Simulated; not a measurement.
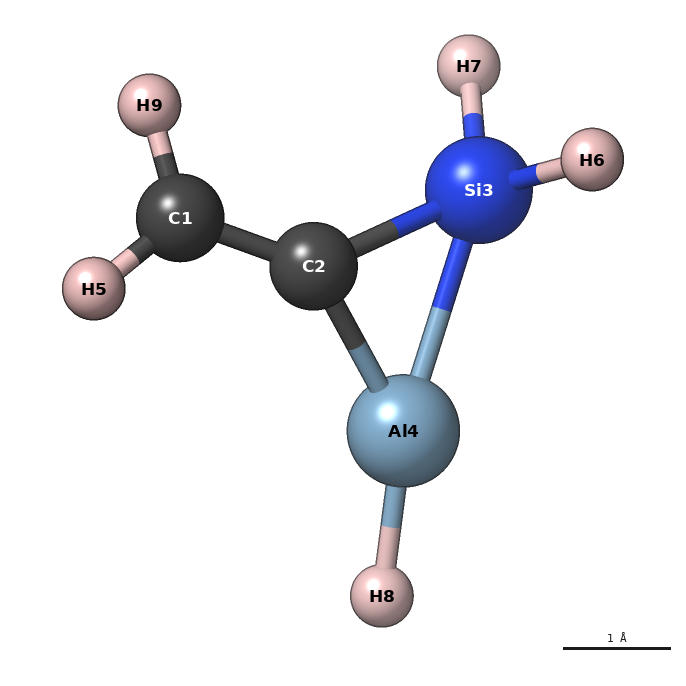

Orthographic view with a scale bar. Computed geometry: PBE-D4/def2-SVP optimisation. No frequency run is at hand to confirm it as a minimum.

Write Cartesian coordinates in Å in the frame of the picture: x to the right, y up, z towards the viewer, origin at the mean of the atomic positions.

```xyz
9
C2H5AlSi
C   -1.51   0.38   0.63
C   -0.25  -0.08   0.40
Si   1.31   0.64  -0.46
Al   0.59  -1.63  -0.43
H   -2.32  -0.29   0.97
H    2.37   0.93   0.57
H    1.21   1.80  -1.41
H    0.39  -3.18  -0.76
H   -1.80   1.44   0.48
```

Time and hardware: the run behind this (9 atoms in its input) took 39 s (wall time) on 2 threads of Intel Xeon Platinum 8559C. The host was shared, so the time is rough. The program was a development build.
